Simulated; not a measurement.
**SnPb (model cell, started as rocksalt type): following an unstable mode**

Which phase does SnPb (model cell, started as rocksalt type) fall into along its unstable mode, and how much energy does it gain?

Method: DFT PBEsol, scalar-relativistic, plane waves, PAW; PAW set soft_1.

The structure was built from a prototype and need not be the compound's stable phase.

## Step 1: Starting point

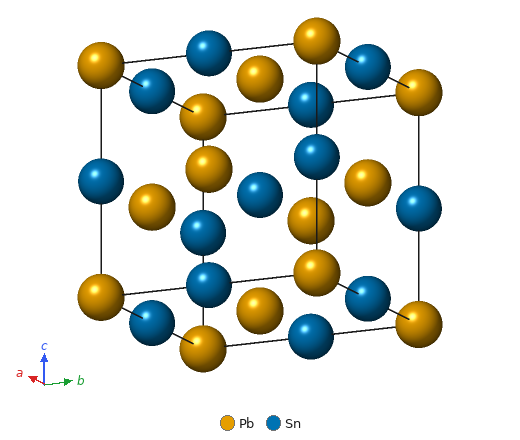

The cell as given, from a free direction (lead orange, tin blue). This picture shows the conventional cell, with its axes. Some periodic images of atoms are drawn too.

## Step 2: The dispersion

The cell comes from relaxations at this level that are not shown. Stability and thermal properties need the whole zone. Linear response on a 4×4×4 q mesh gives force constants as far as a supercell of that size would.

Contents of input.yaml:

```yaml
crystal:
  lattice:
    - [0.0, 3.1111967091, 3.1111967091]
    - [3.1111967091, 0.0, 3.1111967091]
    - [3.1111967091, 3.1111967091, 0.0]
  atoms:
    - { symbol: Pb, position: [0.0, 0.0, 0.0] }
    - { symbol: Sn, position: [0.5, 0.5, 0.5] }
kpoints:
  mp_grid: { grid: [12, 12, 12] }
hamiltonian:
  xc: pbesol
  pseudopotentials: { kind: paw, paw: { folder: soft_1 }, xc_functional: pbe }
scf:
  occupations: { method: methfessel_paxton, width: 0.2 }
output:
  eigenvalues: true
phonons:
  method: dfpt
  qmesh: [4, 4, 4]
  temperatures: { t_max: 1000, t_step: 50 }
  qpath:
    path:
      - [[0.0, 0.0, 0.0], [0.5, 0.0, 0.5], [0.625, 0.25, 0.625]]
      - [[0.375, 0.375, 0.75], [0.0, 0.0, 0.0], [0.5, 0.5, 0.5], [0.5, 0.25, 0.75], [0.5, 0.0, 0.5]]
    npoints: 10
```

On the command line:

```
$ dft run input.yaml --threads 4 --pin off --max-ram 10240MiB --backend cpu --events-out ev --progress --plain --runs-dir out
```

Numbers of over 12 decimals in the logs are rounded to 6 here.

Output:

```text
Engine: dft, aarch64-unknown-linux-gnu
Pseudopotentials: kind: paw
Pseudopotential: Pb, paw, valence charge 14, recommended cutoff 420 eV (normal), soft_1/Pb.paw
Pseudopotential: Sn, paw, valence charge 14, recommended cutoff 420 eV (normal), soft_1/Sn.paw
Functional definition: PBEsol
  exchange = pbesol_x
  correlation = pbesol_c
Crystal: 2 atoms, lattice volume = 60.230 Å³
Basis set: ecut = 420 eV, 1243 PW (Γ), exchange–correlation on 60×60×60 points (8 copies of the dense FFT grid, shifted against one another)
Bands: 18, of which v1, the nominal top of the filled ones, is band 14 counted from 1 (13 counted from 0)
Symmetry: 48 space group operations
k-points: 72 of 1728
Non-local potential: Pb, projectors of the file, l = 0: 2, l = 1: 2, l = 2: 2, l = 3: 1
Non-local potential: Sn, projectors of the file, l = 0: 2, l = 1: 2, l = 2: 2, l = 3: 1
PAW form: soft (Blöchl's): semilocal exchange-correlation on the pseudo side does not see the compensation charge
PAW frozen core: Pb, regenerated for the run's functional, and the local potential with it (the file was generated under x = pbe(κ = 0.804, μ = 0.219515), c = pbe(β = 0.066725))
PAW frozen core: Sn, regenerated for the run's functional, and the local potential with it (the file was generated under x = pbe(κ = 0.804, μ = 0.219515), c = pbe(β = 0.066725))
PAW one-centre angular grid: Pb, 590 points (default); XC on 64 Gauss nodes
PAW one-centre angular grid: Sn, 590 points (default); XC on 64 Gauss nodes
Initial density: superposition of atomic densities (chi_scale 0.1, normalization cell, long waves kept (reshape's long-wave potential 0.00 eV rms))
Initial wavefunctions: pseudopotential atomic-orbital guess
Functional: x = pbesol(κ = 0.804, μ = 0.123457), c = pbesol(β = 0.046)
SCF iter   1: F=—  HF=-17706.917297 eV  |F-HF|=—  |Δ(HF+E_count)|=         —  Δρ=2.06e-2  dr2=5.05e-1  ethr=3.10e-3  ⟨swp⟩=5.8  Hψ=6900  notcnv=0
preconditioner: auto → Kerker (q_TF=auto, 2.401 Å⁻¹)  [metal: Δε(μ)=0.040 eV  Ē_g=18.426 eV  σ=0.200 eV  W_gap=0.17  n_scr=14 (ndim 8)  ℏωp=25.3 eV  f_vac=0.000  D(μ)=1.49/eV (n_scr^D=14)]
SCF iter   2: F=—  HF=-17706.778588 eV  |F-HF|=—  |Δ(HF+E_count)|=   1.39e-1  S|Δr|=    0.00e0  Δρ=1.15e-2  dr2=1.61e-1  ethr=1.80e-3  ⟨swp⟩=2.0  Hψ=2112  notcnv=0  defer=3
SCF iter   3: F=—  HF=-17706.726278 eV  |F-HF|=—  |Δ(HF+E_count)|=   5.23e-2  S|Δr|=    0.00e0  Δρ=2.74e-3  dr2=7.31e-3  ethr=5.73e-4  ⟨swp⟩=2.2  Hψ=2174  notcnv=0  defer=3
SCF iter   4: F=—  HF=-17706.724510 eV  |F-HF|=—  |Δ(HF+E_count)|=   1.77e-3  S|Δr|=    0.00e0  Δρ=2.98e-4  dr2=4.81e-5  ethr=2.61e-5  ⟨swp⟩=2.9  Hψ=2021  notcnv=0  defer=3
SCF iter   5: F=—  HF=-17706.724526 eV  |F-HF|=—  |Δ(HF+E_count)|=   1.62e-5  S|Δr|=    0.00e0  Δρ=1.32e-4  dr2=1.27e-5  ethr=1.72e-7  ⟨swp⟩=2.0  Hψ=2284  notcnv=0  defer=3
SCF iter   6: F=—  HF=-17706.724536 eV  |F-HF|=—  |Δ(HF+E_count)|=   1.01e-5  S|Δr|=    0.00e0  Δρ=4.80e-5  dr2=1.98e-6  ethr=4.54e-8  ⟨swp⟩=2.8  Hψ=1904  notcnv=0  defer=3
SCF iter   7: F=—  HF=-17706.724535 eV  |F-HF|=—  |Δ(HF+E_count)|=   1.67e-6  S|Δr|=    0.00e0  Δρ=1.22e-5  dr2=1.21e-7  ethr=7.06e-9  ⟨swp⟩=2.0  Hψ=1533  notcnv=0  defer=5
SCF iter   8: F=—  HF=-17706.724535 eV  |F-HF|=—  |Δ(HF+E_count)|=   2.44e-9  S|Δr|=    0.00e0  Δρ=2.13e-6  dr2=3.98e-9  ethr=4.33e-10  ⟨swp⟩=2.0  Hψ=1806  notcnv=0  defer=5
SCF iter   9: F=—  HF=-17706.724535 eV  |F-HF|=—  |Δ(HF+E_count)|=  2.33e-10  S|Δr|=    0.00e0  Δρ=5.93e-7  dr2=1.75e-10  ethr=1.42e-11  ⟨swp⟩=2.1  Hψ=1923  notcnv=0  defer=5
SCF iter  10: F=-17706.724535 eV  HF=-17706.724535 eV  |F-HF|=3.64e-12  |Δ(HF+E_count)|=  2.91e-11  S|Δr|=    0.00e0  Δρ=7.85e-8  dr2=3.63e-12  ethr=1.00e-12  ⟨swp⟩=5.6  Hψ=6959  notcnv=0
SCF 1 converged in 10 iterations: F = -17706.724535 eV  dr2 = 3.63e-12
  greatest PAW one-centre occupation: 0.991 electrons in one spin orbital (limit 2), on the Sn atom at site 1 (counted from 0), in its partial waves of l = 2
Initial density: read from a saved state, or passed on in memory by an earlier SCF of this step, an earlier step, the calling program or the single point that the run made first
iter 1 solved again at ethr=1.80e-7 eV; its pass at ethr=3.10e-3 eV (dr2=5.03e-5 eV) is discarded
SCF iter   1: F=—  HF=-17706.724534 eV  |F-HF|=—  |Δ(HF+E_count)|=         —  Δρ=1.19e-6  dr2=5.10e-10  ethr=1.80e-7  ⟨swp⟩=3.3  Hψ=10554  notcnv=0
eigensolver tolerance schedule: the retry pair's looser diagonalisation over-reported the residual by 98710.80 of it (diagonalisation noise at an unbounded share of the residual, at the tolerance the schedule requests for it); recorded, not acted on — ethr = c·dr2/N_el stays at c = 1.0e-1
preconditioner: auto → Kerker (q_TF=auto, 2.401 Å⁻¹)  [metal: Δε(μ)=0.024 eV  Ē_g=18.638 eV  σ=0.200 eV  W_gap=0.10  n_scr=14 (ndim 8)  ℏωp=25.3 eV  f_vac=0.000  D(μ)=1.51/eV (n_scr^D=14)]
SCF iter   2: F=—  HF=-17706.724535 eV  |F-HF|=—  |Δ(HF+E_count)|=   5.03e-7  S|Δr|=    0.00e0  Δρ=6.96e-7  dr2=1.85e-10  ethr=1.82e-12  ⟨swp⟩=3.8  Hψ=3495  notcnv=0
SCF iter   3: F=—  HF=-17706.724535 eV  |F-HF|=—  |Δ(HF+E_count)|=  1.09e-10  S|Δr|=    0.00e0  Δρ=4.24e-7  dr2=6.52e-11  ethr=1.00e-12  ⟨swp⟩=2.0  Hψ=2149  notcnv=0
SCF iter   4: F=—  HF=-17706.724535 eV  |F-HF|=—  |Δ(HF+E_count)|=  4.00e-11  S|Δr|=    0.00e0  Δρ=1.94e-7  dr2=1.30e-11  ethr=1.00e-12  ⟨swp⟩=1.0  Hψ=1296  notcnv=0
SCF iter   5: F=-17706.724535 eV  HF=-17706.724535 eV  |F-HF|=3.64e-12  |Δ(HF+E_count)|=  3.64e-12  S|Δr|=    0.00e0  Δρ=7.30e-8  dr2=1.74e-12  ethr=1.00e-12  ⟨swp⟩=3.0  Hψ=3202  notcnv=0
SCF 2 converged in 5 iterations: F = -17706.724535 eV  dr2 = 1.74e-12
phonons: the bands overlap, so this run is a metal and interpolates without the dipole-dipole term. If the crystal is really an insulator or semiconductor, its LO-TO splitting is missing
NSCF: frozen V_eff on 72 k-points
WARN: eigensolver did not converge in 2 slots of this pass, the one above among them; of largest residual over every band (k=28): 1 band(s) unlocked (lowest unlocked band 17, counted from 0; max residual 9.47e-6 eV among the unlocked bands, 9.47e-6 eV over every band); of lowest unlocked band (k=28): band 17
NSCF: frozen V_eff on 163 k-points
DFPT response loops at q = (0, 0, 0) (fractional): preconditioner auto → Kerker (q_TF=auto, 2.401 Å⁻¹) (partly filled bands, converged f_vac=0.000); β = 1.00, the filter's whole step (`scf.mixing.beta` (0.50) is not read by the response loops under this deck's `scf.mixing.preconditioner`; to damp them name `kerker` or `kerker_dos`, under which they read `scf.mixing.beta`, and type it under 1.00, their step now; both keys bind the ground state too); Broyden in place of MSR1
NSCF: frozen V_eff on 1872 k-points
DFPT response loops at q = (0, 0, 0.25) (fractional): mixed as the last ones told, above
NSCF: frozen V_eff on 952 k-points
DFPT response loops at q = (0, 0, -0.5) (fractional): mixed as the last ones told, above
NSCF: frozen V_eff on 1020 k-points
DFPT response loops at q = (0, 0.25, 0.25) (fractional): mixed as the last ones told, above
NSCF: frozen V_eff on 3456 k-points
DFPT response loops at q = (0, 0.25, -0.5) (fractional): mixed as the last ones told, above
NSCF: frozen V_eff on 1872 k-points
DFPT response loops at q = (0, 0.25, -0.25) (fractional): mixed as the last ones told, above
NSCF: frozen V_eff on 560 k-points
DFPT response loops at q = (0, -0.5, -0.5) (fractional): mixed as the last ones told, above
NSCF: frozen V_eff on 1020 k-points
DFPT response loops at q = (0.25, -0.5, -0.25) (fractional): mixed as the last ones told, above
SCF converged after 10 iterations
Stability not checked: this state was not tested for a lower state beside it, because cold or Methfessel-Paxton smearing, or corrected tetrahedra, fill the levels in a way that the test cannot read (fill_not_monotonic; see scf.lower_state_search)
Free energy (F): -17706.724535 eV
Harris-Foulkes:  -17706.724535 eV  (|F-HF|=3.64e-12)
Internal energy: -17706.721402 eV  (E = F + TS)
E sigma→0 (E₀):  -17706.723751 eV
Entropy (-TS):   -0.003133 eV (-1.567 meV/atom)
Fermi energy:    9.954680 eV
--- Per-component energies (eV) ---
  E_band       = -139.186994
  E_kinetic    = 462.096861
  E_local      = -2121.160368  (includes V_loc(G=0)·N_el)
  E_nonlocal   = 454.710570
  E_hartree    = 939.841341
  E_xc         = -328.302720
  E_vxc        = -217.894292  (∫ρ·V_xc dr)
  E_paw        = -14540.392289  (= ΣΔE_a)
  E_vpaw       = -596.622679  (= ΣTr[D̂ρ^β])
  E_aug_tail   = 0.000279  (compensation charges beyond the density's cutoff)
  E_ewald      = -2573.862086
  E_core_change = 0.347010  (= ΣΔE_core)
  E_smearing   = -0.003133  (= −TS)
  E_closure    = -0.000000  (closes the sum)
  Σ components = -17706.724535   (vs F -17706.724535, Δ=0.00e0)
--- Band table (eV; the first three rows and the last of 72) ---
  k-point 0: bands = [... 10 lower, -1.3110, 7.7288, 10.1618, 10.1618, 10.1618, 15.2250, 15.2250, 15.2250]
  k-point 1: bands = [... 10 lower, -1.2312, 7.2164, 10.1793, 10.1793, 10.4861, 14.8605, 14.8744, 14.8744]
  k-point 2: bands = [... 10 lower, -0.9926, 6.1614, 10.2396, 10.2396, 10.9705, 14.1229, 14.1229, 14.1301]
  k-point 71: bands = [... 10 lower, 1.7927, 3.3008, 6.4493, 6.4493, 11.9921, 12.3997, 16.1865, 16.1865]
--- Phonons (Γ-DFPT): 2 representative perturbations + reference (Σ response iterations 6) ---
  ASR residual: 9.106e-6 → 0.000e0 eV/Å²; symmetrization residual: 6.923e-5 eV/Å²
  ASR residual per site (eV/Å²): 2.43e-6 9.11e-6
  Γ frequencies (cm⁻¹): 0.00 0.00 0.00 109.02 109.02 109.02
--- Phonons (arbitrary-q DFPT): 8 irreducible q on the 4×4×4 mesh ---
  q = [0.0000, 0.0000, 0.0000] (star 1, of the zone-centre solve; hermiticity 4.20e-5, symmetrization 6.99e-12): -0.00 0.00 0.00 109.02 109.02 109.02
  q = [0.0000, 0.0000, 0.2500] (star 8, 2 solved perturbations on 936 of 1728 k-point pairs; hermiticity 9.06e-6, symmetrization 4.30e-12): 38.97 38.97 48.75 65.77 82.73 82.73
  q = [0.0000, 0.0000, -0.5000] (star 4, 2 solved perturbations on 476 of 1728 k-point pairs; hermiticity 4.15e-13, symmetrization 7.45e-12): 61.76 61.76 71.08 78.92 78.92 94.58
  q = [0.0000, 0.2500, 0.2500] (star 6, 4 solved perturbations in 1608 linear systems a pass and spin channel, the states on 510 of 1728 k-point pairs; hermiticity 4.70e-5, symmetrization 8.84e-13): -13.98 -13.98 60.14 86.63 104.02 104.02
  q = [0.0000, 0.2500, -0.5000] (star 24, 4 solved perturbations in 5328 linear systems a pass and spin channel, the states on 1728 of 1728 k-point pairs; hermiticity 8.00e-6, symmetrization 2.37e-12): 34.66 36.20 42.17 94.05 96.27 103.70
  q = [0.0000, 0.2500, -0.2500] (star 12, 4 solved perturbations in 2892 linear systems a pass and spin channel, the states on 936 of 1728 k-point pairs; hermiticity 3.75e-5, symmetrization 4.08e-12): -16.12 52.75 65.42 77.70 86.09 104.17
  q = [0.0000, -0.5000, -0.5000] (star 3, 4 solved perturbations in 886 linear systems a pass and spin channel, the states on 280 of 1728 k-point pairs; hermiticity 3.61e-5, symmetrization 1.59e-12): -25.37 -22.89 -22.89 110.20 110.20 112.27
  q = [0.2500, -0.5000, -0.2500] (star 6, 4 solved perturbations in 1544 linear systems a pass and spin channel, the states on 510 of 1728 k-point pairs; hermiticity 2.58e-5, symmetrization 1.69e-12): -20.56 -20.56 65.88 84.59 109.23 109.23
  sum rule: each row above includes the acoustic sum rule's correction from the zone centre's row sums; it moved no ω² by more than (0.14 cm⁻¹)²
  mesh force constants: q→R imaginary residual 9.26e-18; ASR residual 9.106e-6 → 0.000e0 eV/Å²; symmetrization residual 2.220e-15 eV/Å²
  interpolated dispersion: 62 rows × 6 modes
  density of states and harmonic sums: on the 20×20×20 q-mesh, interpolated from the force constants of a 4×4×4 supercell (no non-analytic term)
  largest difference from the sums on the solved wave vectors: F 5.39e-2 eV, S 6.38e-5 and C_V 1.01e-5 eV/K
  zero-point energy: 0.023874 eV/cell   skipped modes (ω ≤ 0): 188, of them read as no rigid motion or as one in doubt: 185 (6.349e-1 modes/cell left out, lowest -26.18 cm⁻¹)   left out of the sums: 1.06e-1 of the cell's modes: C_V's classical limit lies that fraction below 3 k_B per atom; for a crystal, a wire or a layer, F and S can be off by more, and a phonons.interpolated_qmesh denser along its periods is the remedy for the sampling
```

Elapsed: 6.9 min, on 4 threads of Arm Neoverse V1, shared host; peak memory 4.1 GiB; 27 min of CPU time.

Reading the cycles: dr2 is the Hartree energy of the density residual (eV), the measure of convergence; HF is the Harris–Foulkes estimate of the energy, which meets the free energy F at convergence.

This step gave:

```yaml
volume_per_atom: 30.11 Å³
gap_on_the_k_mesh: 0 eV
sum_rule_residual_before_enforcement: 9.11e-6 eV/Å²
lowest_frequency_on_the_path: -26.27 cm⁻¹
point_group: m-3m
highest_frequency_on_the_path_or_at_a_solved_wavevector: 112.9 cm⁻¹
highest_optical_mode_at_the_zone_centre_no_lo_to_term: 109.0 cm⁻¹
lowest_optical_zone_centre_mode: 109.0 cm⁻¹
lowest_mode_on_the_q_mesh_acoustic_modes_at_gamma_apart: -25.37 cm⁻¹
```

Frequencies (cm⁻¹) solved at each irreducible wavevector; negative means imaginary. Frequencies by wavevector, by row:

| q in reciprocal lattice units | star | mode 1 | mode 2 | mode 3 | mode 4 | mode 5 | mode 6 |
| --- | --- | --- | --- | --- | --- | --- | --- |
| 0 0 0 | 1 | 0 | 0 | 0 | 109 | 109 | 109 |
| 0 0 0.25 | 8 | 39 | 39 | 48.8 | 65.8 | 82.7 | 82.7 |
| 0 0 -0.5 | 4 | 61.8 | 61.8 | 71.1 | 78.9 | 78.9 | 94.6 |
| 0 0.25 0.25 | 6 | -14 | -14 | 60.1 | 86.6 | 104 | 104 |
| 0 0.25 -0.5 | 24 | 34.7 | 36.2 | 42.2 | 94 | 96.3 | 103.7 |
| 0 0.25 -0.25 | 12 | -16.1 | 52.8 | 65.4 | 77.7 | 86.1 | 104.2 |
| 0 -0.5 -0.5 | 3 | -25.4 | -22.9 | -22.9 | 110.2 | 110.2 | 112.3 |
| 0.25 -0.5 -0.25 | 6 | -20.6 | -20.6 | 65.9 | 84.6 | 109.2 | 109.2 |

Interpolated from a 4×4×4 q mesh. The phonon branches at the labelled points (cm⁻¹):

| point | branch 1 | branch 2 | branch 3 | branch 4 | branch 5 | branch 6 |
| --- | --- | --- | --- | --- | --- | --- |
| Γ | 0 | 0 | 0 | 109 | 109 | 109 |
| X | -25 | -23 | -23 | 110 | 110 | 112 |
| U | -26 | 34 | 45 | 94 | 97 | 113 |
| jump to K | -26 | 34 | 45 | 94 | 97 | 113 |
| Γ | 0 | 0 | 0 | 109 | 109 | 109 |
| L | 62 | 62 | 71 | 79 | 79 | 95 |
| W | -21 | -21 | 66 | 85 | 109 | 109 |
| X | -25 | -23 | -23 | 110 | 110 | 112 |

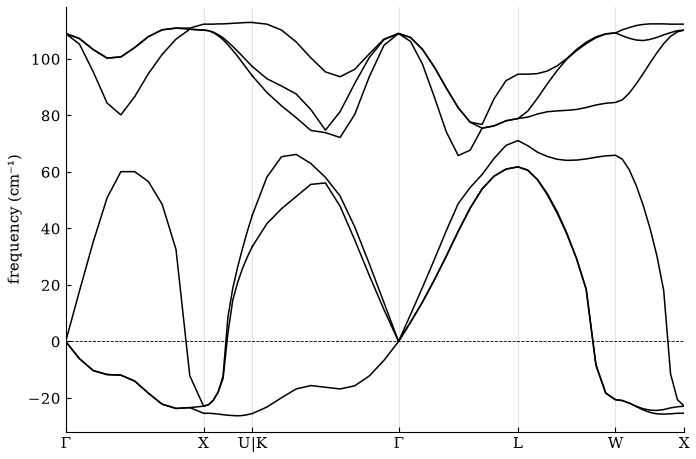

Phonon branches along the path.

Symmetry leaves 8 wavevectors to solve. The lowest mode among them, the acoustic zeros apart, lies at q = (0, -0.5, -0.5) and is imaginary, 25.4i cm⁻¹, so the energy falls along it.

## Step 3: The mode frozen in, largest atomic shift 0 Å

The mode followed lies at q = (0, -0.5, -0.5) with frequency 22.9i cm⁻¹ and is 2-fold degenerate, one of the unstable modes though not the softest. At small amplitude the distorted cell has space group no. 59 by a symmetry search on the positions. The undistorted cell that holds it gives the zero of energy on the same k mesh.

System of this step: SnPb (model cell, started as rocksalt type). It takes space group Fm-3m (No. 225, cubic). Conventional cell: a = 6.222 Å, b = 6.222 Å, c = 6.222 Å, α = 90.00°, β = 90.00°, γ = 90.00°. Nearest to Pb lie 6 Sn at 3.11 Å. Sn has 6 Pb at 3.11 Å nearest. Farther neighbours are not listed.

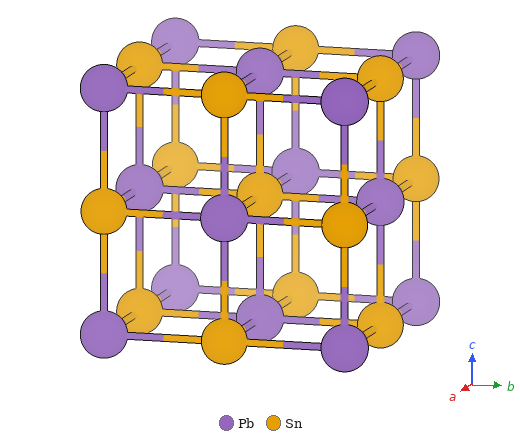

The cell of this step (lead purple, tin orange). Some periodic images of atoms are drawn too.

input.yaml, the sections that differ from step 2:

```yaml
crystal:
  lattice:
    - [0.0, -3.1111967091, -3.1111967091]
    - [0.0, 3.1111967091, -3.1111967091]
    - [6.2223934182, 0.0, 0.0]
  atoms:
    - { symbol: Pb, position: [0.5, 0.5, 0.5] }
    - { symbol: Pb, position: [0.0, 0.0, 0.0] }
    - { symbol: Sn, position: [0.5, 0.5, 0.0] }
    - { symbol: Sn, position: [0.0, 0.0, 0.5] }
kpoints:
  mp_grid: { grid: [10, 10, 8] }
output:
  forces: true
  stress: true
  eigenvalues: true
# hamiltonian, scf: as in step 2
# phonons: removed
```

Output:

```text
[...]
Crystal: 4 atoms, lattice volume = 120.460 Å³
Basis set: ecut = 420 eV, 2405 PW (Γ), exchange–correlation on 60×60×90 points (8 copies of the dense FFT grid, shifted against one another)
Bands: 34, of which v1, the nominal top of the filled ones, is band 28 counted from 1 (27 counted from 0)
Symmetry: 32 space group operations
[...]
k-points: 105 of 800
[...]
k-point 0: bands = [... 24 lower, 7.7288, 7.8844, 7.8844, 10.1598, 10.1627, 10.1627, 13.1196, 15.2250, ... 2 higher]
  k-point 1: bands = [... 24 lower, 7.3606, 7.9474, 7.9474, 10.0304, 10.0304, 10.6883, 13.1702, 14.3999, ... 2 higher]
  k-point 2: bands = [... 24 lower, 6.8888, 8.1327, 8.1327, 9.6906, 9.6906, 11.8070, 12.8820, 13.3221, ... 2 higher]
  k-point 104: bands = [... 24 lower, 6.4501, 6.4501, 6.4501, 6.4501, 11.9902, 11.9902, 12.3998, 12.3998, ... 2 higher]
[key lines of the parts left out:]
SCF converged after 8 iterations
Free energy (F): -35413.448681 eV
Fermi energy:    9.953145 eV
P = ⅓ Tr σ = 0.0326 GPa (0.326 kbar)
```

Wall time 6.6 s (4 threads); peak memory 0.6 GiB.

Numbers from this step:

```yaml
pressure: 0.03259 GPa
energy_from_the_undistorted_cell: 0 meV/atom
```

The run ends at a pressure of 0.03 GPa.

## Step 4: The mode frozen in, largest atomic shift 0.6 Å

The atoms are moved along the unstable eigenvector, the largest shift by 0.6 Å, with the cell fixed.

input.yaml, the sections that differ from step 3:

```yaml
crystal:
  lattice:
    - [0.0, -3.1111967091, -3.1111967091]
    - [0.0, 3.1111967091, -3.1111967091]
    - [6.2223934182, 0.0, 0.0]
  atoms:
    - { symbol: Pb, position: [0.6336840315, 0.5, 0.5] }
    - { symbol: Pb, position: [-0.1336840315, 0.0, 0.0] }
    - { symbol: Sn, position: [0.3636331584, 0.5, 0.0] }
    - { symbol: Sn, position: [0.1363668416, 0.0, 0.5] }
# kpoints, hamiltonian, scf, output: as in step 3
```

Output:

```text
[...]
Crystal: 4 atoms, lattice volume = 120.460 Å³
Basis set: ecut = 420 eV, 2405 PW (Γ), exchange–correlation on 60×60×90 points (8 copies of the dense FFT grid, shifted against one another)
Bands: 34, of which v1, the nominal top of the filled ones, is band 28 counted from 1 (27 counted from 0)
Symmetry: 8 space group operations
[...]
k-points: 180 of 800
[...]
k-point 0: bands = [... 24 lower, 6.4701, 7.9054, 9.0027, 9.4531, 10.1806, 11.4889, 13.9355, 14.0395, ... 2 higher]
  k-point 1: bands = [... 24 lower, 6.4453, 7.9677, 8.9609, 9.2160, 10.0469, 11.8458, 13.4382, 14.1743, ... 2 higher]
  k-point 2: bands = [... 24 lower, 6.9645, 8.1512, 8.8379, 8.8478, 9.7047, 12.3824, 12.8048, 13.1005, ... 2 higher]
  k-point 179: bands = [... 24 lower, 6.2035, 6.2035, 6.2086, 6.2086, 12.0975, 12.0975, 12.4913, 12.4913, ... 2 higher]
[key lines of the parts left out:]
SCF converged after 8 iterations
Free energy (F): -35413.529678 eV
Fermi energy:    10.033788 eV
P = ⅓ Tr σ = -0.8048 GPa (-8.048 kbar)
```

Wall time 12 s (4 threads); peak memory 0.76 GiB.

This step gave:

```yaml
pressure: -0.8048 GPa
energy_from_the_undistorted_cell: -20.25 meV/atom
```

The energy, extrapolated to zero smearing, is -20.25 meV/atom against the undistorted cell.

The run ends at a pressure of -0.80 GPa, with forces up to 0.025 eV/Å.

[end of part 1 of 3]

[Logs are printed without paths, hosts, clocks, repeated set-up lines and the standing remarks that a program may print on its own settings, such as how far it seeks lower states.]

[Hosts, paths, dates, database ids (printed as entryN), source tags and the programs' standing remarks are cut or masked in the printed files.]
